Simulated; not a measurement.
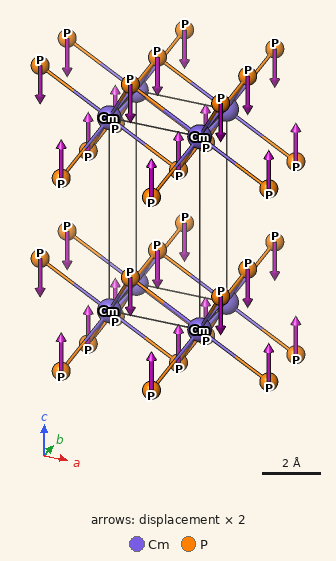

This is a relaxation of a crystal of CmP₂ (built on the CdI2 type) (coarse preliminary run). The starting structure is drawn; purple arrows show the displacements (the part carried along by the change of the cell is left out), 2 times their true length.

A ball-and-stick model of the cell of the calculation, seen slightly off an axis.

These are results of DFT PBEsol, scalar-relativistic, plane waves, PAW, not measurements. (plane-wave cutoff 420 eV; k-point mesh 6 × 6 × 4; occupations gaussian; smearing width 0.05 eV; collinear spin; cell relaxed at fixed volume; force threshold 0.04 eV/Å; at most 40 steps)

Atoms of which element are displaced furthest, and by how much?

Answer. Phosphorus: up to 0.70 Å, against 0.00 Å for curium.

Describe the change and its energy.

Answer. After 5 accepted moves (6 points after the start) the energy has fallen by 1.382 eV per cell of the calculation. The largest force component goes from 1.6 to 0.013 eV/Å. The pressure goes from −9.44 to −0.36 GPa. At 1 point the geometry stayed and the basis and grid were re-selected for the new cell (energy shift of 0.1 meV per cell of the calculation at most each time). The largest moves relative to the cell, 0.70 Å, are those of P atoms. Cm stays in place. The drawn cell changes at constant volume: a = b 4.273 → 4.217 Å (−1.3 %), c 6.894 → 7.079 Å (+2.7 %). Among the contacts that change: Cm–P 3.017 → 2.665 Å. Among the angles between lasting bonds that change: P–Cm–P 90.2° → 104.6°, Cm–P–Cm 90.2° → 104.6°, P–Cm–P 89.8° → 75.4°. The space group stays P-3m1 (No. 164). The run may lie on a higher electronic state than the lowest, so the end point isn't shown to be the ground-state structure.

A run of the PBEsol fixed-volume relaxation behind this (3 atoms in its input) took 19 s of wall time on 4 threads (processor not recorded). The program was a development build.
